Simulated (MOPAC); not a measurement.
Single-point calculation of CH7Si2 (charge +1)

System: CH7Si2, charge +1.
Method: AM1, closed shell (MOPAC 23.2.5).

The geometry was optimised with AM1.

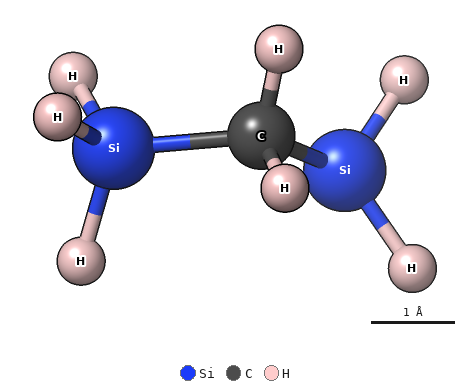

Fig. 1: The structure (ball-and-stick view, seen at a tilt). Bond lengths as drawn: C–H 1.12 Å, C–Si 1.79 to 1.82 Å and H–Si 1.46 Å.

The input (ch7si2.mop)
```
CHARGE=1 1SCF DISP SINGLET AM1 AUX(PRECISION=6) T=10M THREADS=1
energy of CH7Si2

Si    -1.411471 +1     0.704760 +1    -0.609236 +1
C      0.305581 +1     0.222497 +1    -0.492317 +1
Si     0.796684 +1    -0.644167 +1     1.031779 +1
H     -2.199202 +1     0.014084 +1    -1.622602 +1
H     -1.673239 +1     2.138387 +1    -0.583978 +1
H      0.567253 +1    -0.436718 +1    -1.359435 +1
H      0.955035 +1     1.129610 +1    -0.593733 +1
H      0.067677 +1    -1.902456 +1     1.204017 +1
H      0.581662 +1     0.180190 +1     2.222831 +1
H      2.224261 +1    -0.965398 +1     0.968289 +1
```

Launched with:
```bash
mopac ch7si2.mop
```

What the program printed
```
MOPAC v23.2.5
AM1 CALCULATION RESULTS

 *  AM1        - The AM1 Hamiltonian to be used
 *  SINGLET    - SPIN STATE DEFINED AS A SINGLET
 *
 *
 *
 *                 CHARGE ON SYSTEM = +1
 *
 *
 *
 *  1SCF       - DO 1 SCF AND THEN STOP
 *  THREADS=1  - MULTI-THREADING NOT USED
 *  AUX        - OUTPUT AUXILIARY INFORMATION
 *  DISP       - PRINT DISPERSION AND HYDROGEN BOND ENERGIES
CHARGE=1 1SCF DISP SINGLET AM1 AUX(PRECISION=6) T=10M THREADS=1
 energy of CH7Si2

   ATOM   CHEMICAL          X               Y               Z
  NUMBER   SYMBOL      (ANGSTROMS)     (ANGSTROMS)     (ANGSTROMS)

     1      Si         -1.41147100  *   0.70476000  *  -0.60923600  *
     2       C          0.30558100  *   0.22249700  *  -0.49231700  *
     3      Si          0.79668400  *  -0.64416700  *   1.03177900  *
     4       H         -2.19920200  *   0.01408400  *  -1.62260200  *
     5       H         -1.67323900  *   2.13838700  *  -0.58397800  *
     6       H          0.56725300  *  -0.43671800  *  -1.35943500  *
     7       H          0.95503500  *   1.12961000  *  -0.59373300  *
     8       H          0.06767700  *  -1.90245600  *   1.20401700  *
     9       H          0.58166200  *   0.18019000  *   2.22283100  *
    10       H          2.22426100  *  -0.96539800  *   0.96828900  *

          CARTESIAN COORDINATES

    NO.       ATOM           X           Y           Z

     1        Si         -1.4115      0.7048     -0.6092
     2         C          0.3056      0.2225     -0.4923
     3        Si          0.7967     -0.6442      1.0318
     4         H         -2.1992      0.0141     -1.6226
     5         H         -1.6732      2.1384     -0.5840
     6         H          0.5673     -0.4367     -1.3594
     7         H          0.9550      1.1296     -0.5937
     8         H          0.0677     -1.9025      1.2040
     9         H          0.5817      0.1802      2.2228
    10         H          2.2243     -0.9654      0.9683

           Empirical Formula: C H7 Si2  =    10 atoms

      MOLECULAR POINT GROUP   :   Cs

 SINGLET STATE CALCULATION

      RHF CALCULATION, NO. OF DOUBLY OCCUPIED LEVELS = 9

 -------------------------------------------------------------------------------
 CHARGE=1 1SCF DISP SINGLET AM1 AUX(PRECISION=6) T=10M THREADS=1
 energy of CH7Si2

     1SCF WAS SPECIFIED, SO BFGS WAS NOT USED
     SCF FIELD WAS ACHIEVED

                              AM1 CALCULATION

          FINAL HEAT OF FORMATION =        195.71463 KCAL/MOL =     818.87001 KJ/MOL

          TOTAL ENERGY            =      -8826.04962 KCAL/MOL = ELECTRONIC ENERGY + CORE-CORE REPULSION
          ENERGY OF ATOMS         =       9021.76425 KCAL/MOL
                              SUM =        195.71463 KCAL/MOL
          DISPERSION ENERGY       =          0.00000 KCAL/MOL
                              SUM =        195.71463 KCAL/MOL = FINAL HEAT OF FORMATION

          TOTAL ENERGY            =       -382.73374 EV
          ELECTRONIC ENERGY       =      -1242.58835 EV
          CORE-CORE REPULSION     =        859.85461 EV
          COSMO AREA              =        130.42 SQUARE ANGSTROMS
          COSMO VOLUME            =        125.88 CUBIC ANGSTROMS

          IONIZATION POTENTIAL    =         15.867184 EV
          HOMO LUMO ENERGIES (EV) =        -15.867 -7.954
          NO. OF FILLED LEVELS    =          9
          MOLECULAR WEIGHT        =         75.2373         POINT GROUP:  Cs

          MOLECULAR DIMENSIONS (Angstroms)

            Atom       Atom       Distance
            H    10    H     4     5.21911
            H     5    H     8     3.57946
            H     6    H     9     3.20603

          SCF CALCULATIONS        =          1

          WALL-CLOCK TIME         =      0.016 SECONDS
          COMPUTATION TIME        =      0.011 SECONDS

   ATOM   CHEMICAL          X               Y               Z
  NUMBER   SYMBOL      (ANGSTROMS)     (ANGSTROMS)     (ANGSTROMS)

     1      Si         -1.41147100  *   0.70476000  *  -0.60923600  *
     2       C          0.30558100  *   0.22249700  *  -0.49231700  *
     3      Si          0.79668400  *  -0.64416700  *   1.03177900  *
     4       H         -2.19920200  *   0.01408400  *  -1.62260200  *
     5       H         -1.67323900  *   2.13838700  *  -0.58397800  *
     6       H          0.56725300  *  -0.43671800  *  -1.35943500  *
     7       H          0.95503500  *   1.12961000  *  -0.59373300  *
     8       H          0.06767700  *  -1.90245600  *   1.20401700  *
     9       H          0.58166200  *   0.18019000  *   2.22283100  *
    10       H          2.22426100  *  -0.96539800  *   0.96828900  *

                             CARTESIAN COORDINATES

   1   Si       -1.411471000     0.704760000    -0.609236000
   2    C        0.305581000     0.222497000    -0.492317000
   3   Si        0.796684000    -0.644167000     1.031779000
   4    H       -2.199202000     0.014084000    -1.622602000
   5    H       -1.673239000     2.138387000    -0.583978000
   6    H        0.567253000    -0.436718000    -1.359435000
   7    H        0.955035000     1.129610000    -0.593733000
   8    H        0.067677000    -1.902456000     1.204017000
   9    H        0.581662000     0.180190000     2.222831000
  10    H        2.224261000    -0.965398000     0.968289000

           Empirical Formula: C H7 Si2  =    10 atoms

      MOLECULAR POINT GROUP   :   Cs

                  EIGENVALUES
 -34.36123 -21.29752 -20.17321 -20.12314 -18.72727 -17.65629 -17.05431 -16.00648
 -15.86718  -7.95445  -4.38799  -4.32753  -4.06871  -3.29632  -2.49266  -2.48866
  -1.78253  -1.24792  -0.38899

              NET ATOMIC CHARGES AND DIPOLE CONTRIBUTIONS

  ATOM NO.   TYPE          CHARGE      No. of ELECS.   s-Pop       p-Pop
    1         Si           1.380098        2.6199     0.91607     1.70383
    2          C          -0.879398        4.8794     1.30301     3.57638
    3         Si           0.752457        3.2475     0.83311     2.41443
    4          H          -0.132596        1.1326     1.13260
    5          H          -0.132602        1.1326     1.13260
    6          H           0.193064        0.8069     0.80694
    7          H           0.193066        0.8069     0.80693
    8          H          -0.143018        1.1430     1.14302
    9          H          -0.143064        1.1431     1.14306
   10          H          -0.088008        1.0880     1.08801
 DIPOLE           X         Y         Z       TOTAL
 POINT-CHG.    -4.442     1.977    -1.795     5.183
 HYBRID         0.273     0.032    -0.203     0.341
 SUM           -4.169     2.009    -1.998     5.041

          ATOMIC ORBITAL ELECTRON POPULATIONS

     Atom    s        px        py        pz
    1 Si   0.91607   0.65067   0.74004   0.31312
    2  C   1.30301   1.16981   1.18285   1.22373
    3 Si   0.83311   0.91093   0.80545   0.69805
    4  H   1.13260
    5  H   1.13260
    6  H   0.80694
    7  H   0.80693
    8  H   1.14302
    9  H   1.14306
   10  H   1.08801

 *                    *
 * JOB ENDED NORMALLY *
 *                    *

 TOTAL JOB TIME:             0.02 SECONDS

 == MOPAC DONE ==
```

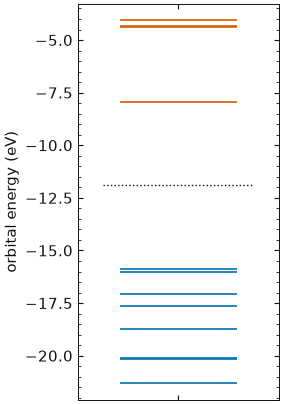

Fig. 2: Orbital energies near the frontier; the dotted line parts filled from empty levels, and levels within 0.02 eV of each other stand side by side. Highest filled −15.87 eV, lowest empty −7.95 eV, 7.92 eV apart.

Key numbers

| quantity | value |
| --- | --- |
| outcome | converged |
| total energy | −14.065206 hartree |
| dispersion energy | 0.000000 hartree |
| heat of formation | 195.71 kcal/mol |
| basis functions | 19 |
| HOMO | −15.87 eV |
| LUMO | −7.95 eV |
| hardware | 1 thread of Arm Neoverse N1, 54 GiB of memory available, shared host |
| peak memory | 0.073 GiB |

MOPAC's energies along a path are heats of formation.
